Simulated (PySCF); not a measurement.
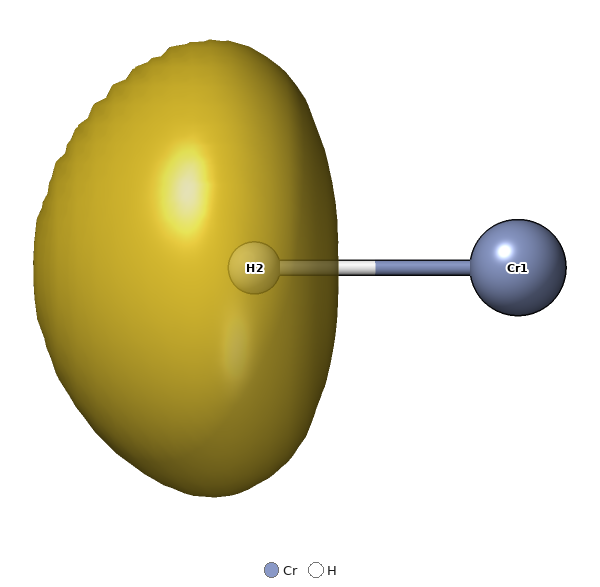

*CrH (sextet). Isosurface of the ELF at 0.75 (yellow), seen from one side. Only the valence region is drawn (cores and ρ < 0.01 e/Å³ removed).*

⟨S²⟩ = 8.81, above the pure value of 8.75.

Computed with PBE0/x2c-TZVPPall, spin-free X2C-1e, Gaussian nucleus, at a bond length of 1.653 Å (PySCF 2.14.0).

```tsv
atom	x (Å)	y (Å)	z (Å)
Cr	0.0000	0.0000	-0.0315
H	0.0000	0.0000	1.6215
```

Question: Where are the electrons localised?

Answer: The surface consists of one region around a hydrogen nucleus.

Values along some short contacts:
Cr–H (1.65 Å): the ELF climbs to about 1 towards the hydrogen.
